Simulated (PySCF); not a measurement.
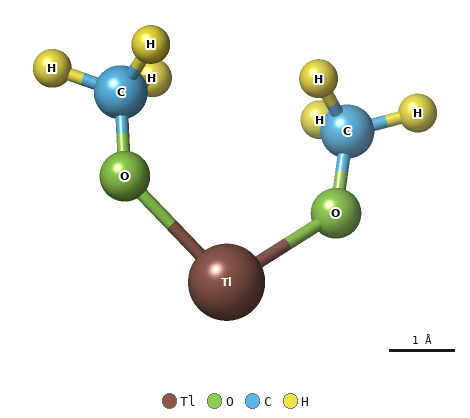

Fig. 1: The structure as given in the input (ball-and-stick view, seen at a tilt). Sticks mark near contacts.

Single-point calculation of C2H6O2Tl (charge −1)

System: C2H6O2Tl, charge −1.
Method: RKS B3LYP, Tl def2-SVP with ECP60, O def2-SVP, C def2-SVP, H def2-SVP; non-relativistic Hamiltonian with a scalar-relativistic core potential; density fitting (PySCF 2.14.0).

It belongs to a series of runs on one base structure; here: finer grid at the relaxed geometry.

## Input file
```python
mol = gto.M(atom='''
Tl     0.00000     0.00000    -0.49150
O      1.77073     0.06935     0.94054
C      1.89540     0.06222     2.29589
H      2.90245    -0.31084     2.64302
H      1.79927     1.07396     2.78371
H      1.15680    -0.57713     2.84745
O     -1.77073    -0.06935     0.94054
C     -1.89540    -0.06223     2.29589
H     -2.90245     0.31084     2.64302
H     -1.79927    -1.07397     2.78371
H     -1.15680     0.57713     2.84745''',
    basis={'Tl': 'def2-SVP', 'O': 'def2-SVP', 'C': 'def2-SVP', 'H': 'def2-SVP'},
    ecp={'Tl': 'def2-SVP'},
    charge=-1, spin=0)
mf = dft.RKS(mol, xc='B3LYP')
mf.grids.atom_grid = (75, 302)  # f atoms: at least (60, 302), unpruned
mf = mf.density_fit()  # Tl def2-universal-JKFIT, O def2-universal-JKFIT, C def2-universal-JKFIT, H def2-universal-JKFIT
mf.conv_tol = 1e-09; mf.max_cycle = 55
mf.kernel(dm0)
```

The script is an equivalent of the set-up of the self-consistent field. The run itself was carried out by a driver, which started from the orbitals of the step before it where there was one and computed the further properties.

Command:
```bash
OMP_NUM_THREADS=2 python <driver script>
```

## The program's output
```
init E= -402.712475478841
  HOMO = -0.0378579462169076  LUMO = 0.123445665229525  gap/eV = 4.38929
cycle= 1 E= -402.712475680287  delta_E= -2.01e-07  |g|= 9.66e-05  |ddm|= 0.0011
  HOMO = -0.0378486896201522  LUMO = 0.123453033366157  gap/eV = 4.38924
cycle= 2 E= -402.712475676773  delta_E= 3.51e-09  |g|= 0.000169  |ddm|= 0.000251
  HOMO = -0.0378572437257711  LUMO = 0.123450899527622  gap/eV = 4.38942
cycle= 3 E= -402.712475682389  delta_E= -5.62e-09  |g|= 2.78e-05  |ddm|= 0.000163
  HOMO = -0.0378555580736217  LUMO = 0.123450164082119  gap/eV = 4.38935
cycle= 4 E= -402.712475682512  delta_E= -1.22e-10  |g|= 1.58e-05  |ddm|= 4.14e-05
  HOMO = -0.0378564347431265  LUMO = 0.123450404101025  gap/eV = 4.38938
Extra cycle  E= -402.712475682371  delta_E= 1.41e-10  |g|= 3.01e-05  |ddm|= 4.18e-05
converged SCF energy = -402.712475682371
```

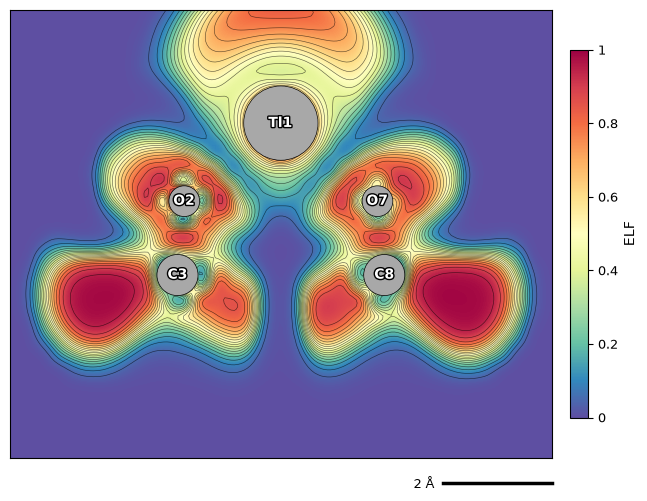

Fig. 2: Electron localisation function on the plane of atoms Tl1, O7 and C8. Grey discs, where drawn, cover atomic cores. The section cuts through Tl, O and C sites. C–O (1.36 Å): the ELF peaks at about 0.90 between the atoms (a polar covalent bond). Tl–O (2.28 Å): the ELF is about 0.10 at the midpoint.

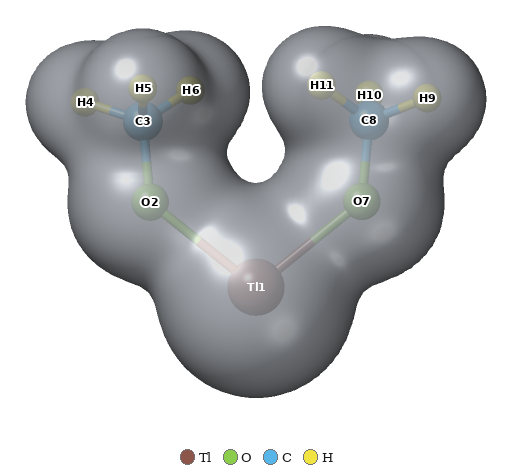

Fig. 3: Isosurface of the total electron density at 0.05 e/Å³ (grey), seen at a tilt. At this value the surface is in one piece. On the grid the lowest density along these lines, outside the cores, is 2 e/Å³ (C–O, 1.36 Å), 0.42 e/Å³ (Tl–O, 2.28 Å) and 1.8 e/Å³ (C–H, 1.12 Å).

## Key numbers

| quantity | value |
| --- | --- |
| outcome | converged |
| total energy | −402.712476 hartree |
| HOMO | −1.03 eV |
| LUMO | 3.36 eV |
| largest force (length of the vector) | 0.022 eV/Å |
| hardware | 2 threads of Arm Neoverse V1, 24 GiB of memory available, shared host |
| wall time | 19 s (CPU time 39 s) |
| peak memory | 2.6 GiB |
